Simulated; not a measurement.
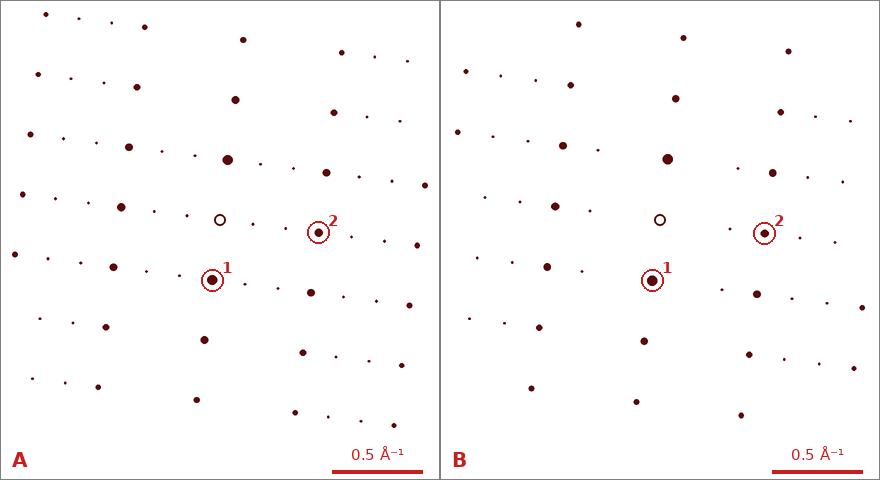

Kinematic electron diffraction patterns (300 kV, B = 0.5 Å², same scale) along [1-10] of the run's own cell, for the start and the end of one relaxation of TlPb2 with DFT PBE, scalar-relativistic, plane waves, PAW. k mesh 16×16×16. The start is a generated model structure, and the relaxation ends in the nearest stationary point of its symmetry, not necessarily the ground state. Spot 1 is 0 0 -1 and spot 2 is 3 3 -3 in both.

Start structure:

```
Tl Pb
1.0
    -2.07420    2.07420    5.08828
     2.07420   -2.07420    5.08828
     2.07420    2.07420   -5.08828
Tl Pb
1 2
Cartesian
  0.0000 0.0000 0.0000
  0.0000 0.0000 6.7674
  0.0000 0.0000 3.4091
```

Question: Which pattern belongs to the start structure, and which to the relaxed one?

Answer: B is the start: its cell gives d(1) = 2.933 Å, d(2) = 1.696 Å and an angle of 90.0°. A is the relaxed structure, with d(1) = 2.966 Å (+1.1 %), d(2) = 1.805 Å (+6.4 %) and 90.0°.

Question: What did the relaxation do to the structure and the energy?

Answer: The volume changed by +8.8 % to 31.75 Å³ an atom; with the mean shift removed, the atoms moved by up to 0.04 Å relative to the cell; the space group stayed I4/mmm (No. 139); the free energy fell by 32 meV an atom. Relaxed cell: a = 6.174 Å, b = 6.174 Å, c = 6.174 Å, α = 140.29°, β = 140.29°, γ = 57.42°.

Run time: the PBE cell relaxation behind this (3 atoms in its input) took 5.6 min (wall time) on one thread of Arm Neoverse V2, with a peak memory of 0.84 GiB. Command: `dft run input.yaml --threads 1 --pin off --max-ram 2560MiB --backend cpu --events-out ev --progress --plain --runs-dir out`. The host was shared, and the program was a development build.
